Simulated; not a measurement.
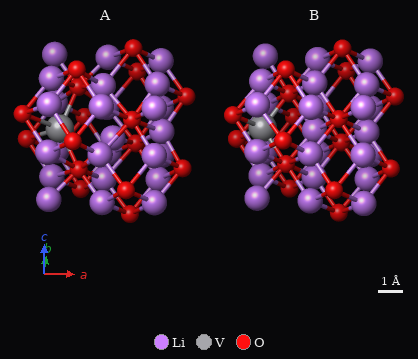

Two geometries of a defect cell of composition Li63VO32 (cell charge −1), drawn at one scale. One is the start of a relaxation, the other its converged end. A ball-and-stick model of the atoms within 4.2 Å of the atom that moves most (axes of the cell of the calculation (origin shifted)), seen from a free direction.

Method: DFT, PBEsol, PAW, plane waves. Settings: plane-wave cutoff 420 eV; k-point mesh 1 × 1 × 1; mesh shifted by (0.25, 0.25, 0.25); collinear spin; atoms relaxed in a fixed cell; force threshold 0.03 eV/Å; at most 80 steps.

Question: Which geometry has the lower energy?

Answer: Structure A is the relaxed one. The atoms of the start lie slightly off their symmetric places, so part of the fall in energy undoes that. A Li atom moves most: 0.49 Å along [3 −2 −2]. Largest moves by element: Li 0.49 Å, O 0.32 Å, V 0.27 Å. The cell doesn't change. Near-neighbour distances that change, for instance: Li–O 2.015 → 2.797 Å, O–V 2.040 → 2.301 Å, Li–O 2.010 → 1.818 Å, Li–V 2.245 → 2.415 Å. Bonds break, among them: Li–O (2.02 → 2.80 Å). Bond angles that change, for instance: O–V–O 112.3° → 133.6°, O–Li–O 108.2° → 126.8°, O–Li–O 109.3° → 126.7°. Over 8 geometry steps the energy falls by 1.428 eV per cell of the calculation. The largest force component goes from 2 to 0.019 eV/Å.

Limits of the set-up: the cell is charged, on a uniform background, and energies carry no finite-size correction.

Time and hardware: the PBEsol relaxation behind this (96 atoms in its input) took 11 s (wall time) on one NVIDIA GB200 GPU, with 8 threads of Arm Neoverse V2. Command: `dft run in.yaml --threads 8 --pin off --max-ram 118750MiB --runs-dir r --events-out ev --progress --plain --backend cuda --devices 0, --max-vram 170GiB`. The host was shared with other jobs. The program was a development build.
